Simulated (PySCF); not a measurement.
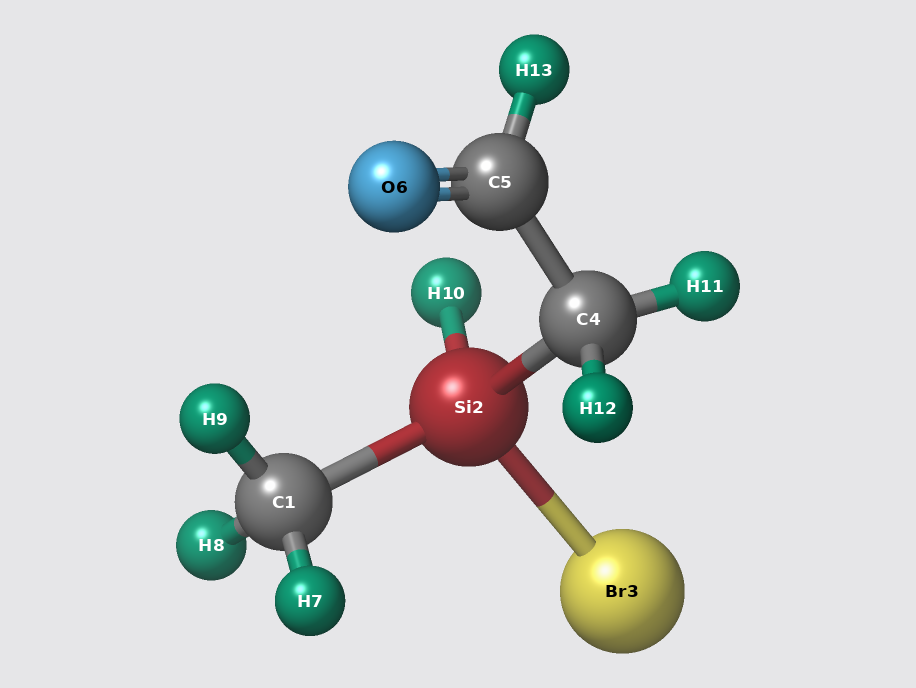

Computed geometry: GFN2-xTB optimisation. No frequency run is at hand to confirm it as a minimum. Properties computed with B3LYP/pcJ-1 (pcSseg-1 on Br) indirect spin-spin coupling, non-relativistic, gas phase (PySCF 2.14.0). Isotopes: 13C, 1H, 17O, 29Si.

Give the spin–spin coupling constants of these pairs, with the number of bonds between them: C1/Si2, Si2/H10, Si2/C4, Si2/H9, Si2/C5, Si2/H8, Si2/H12, Si2/H7, Si2/H11, Si2/H13, Si2/O6.

```csv
pair,bonds apart,J (Hz)
"C1, Si2",1,−58.9
"Si2, H10",1,−251.3
"Si2, C4",1,−35.8
"Si2, H9",2,1.8
"Si2, C5",2,2.1
"Si2, H8",2,5.0
"Si2, H12",2,11.5
"Si2, H7",2,8.1
"Si2, H11",2,8.6
"Si2, H13",3,−0.8
"Si2, O6",3,3.6
```

The geometry is semi-empirical. Around Br, Si such bond lengths and angles can be off by a tenth of an ångström or more and by several degrees, and values that hang on the shape move with them.

Cost: the PySCF run behind this (13 atoms in its input) needed 1.8 min on one thread of Arm Neoverse V1, with a peak memory of 1 GiB. The host was shared, so the time is rough.
